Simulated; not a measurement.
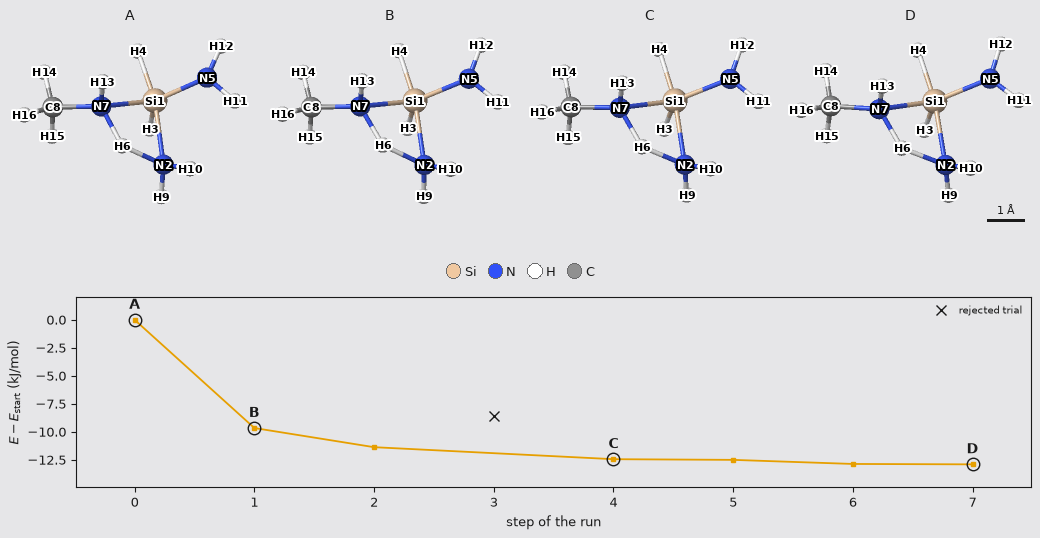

Frames of a constrained relaxation of CH11N3Si, marked on the history of the run. The picture is a ball-and-stick view, seen at a tilt.

The reaction that was planned forms Si1–N7, N2–H6 and breaks Si1–N2, H6–N7 (atoms numbered from 1 in input order).

All numbers below come from RKS PBE0-D4/def2-SVP. Set-up: held fixed: the distance between atoms 1 (Si) and 7 (N), the distance between atoms 2 (N) and 6 (H), the distance between atoms 1 (Si) and 2 (N), the distance between atoms 6 (H) and 7 (N), counting from 1; force threshold 0.04 eV/Å; at most 150 steps.

> Describe the path.

H9 moves most after the best rigid fit: 0.20 Å. By element the largest moves are H 0.20 Å, N 0.14 Å, C 0.07 Å, Si 0.06 Å. Some distances before and after: Si1–H3 1.473 → 1.511 Å, Si1–H4 1.514 → 1.544 Å, C8–H14 1.093 → 1.104 Å, N7–C8 1.443 → 1.452 Å. Among the angles between lasting bonds that change: N5–Si1–N7 112.0° → 121.3°, H3–Si1–N7 114.5° → 106.3°, H6–N7–C8 119.0° → 124.1°. Over 6 accepted moves (7 points after the start) the energy falls by 12.9 kJ/mol. The largest force component left free by the constraints goes from 0.85 to 0.018 eV/Å. The line search rejected the trial step at point 3 of the run, counted from 0. The run took 11 s on 8 threads of Arm Neoverse V2, on a shared host. From step 0 to 1: H11 moves most (0.10 Å), energy −9.65 kJ/mol. From step 1 to 4: H3 moves most (0.10 Å), energy −2.78 kJ/mol. From step 4 to 7: H13 moves most (0.08 Å), energy −0.46 kJ/mol.
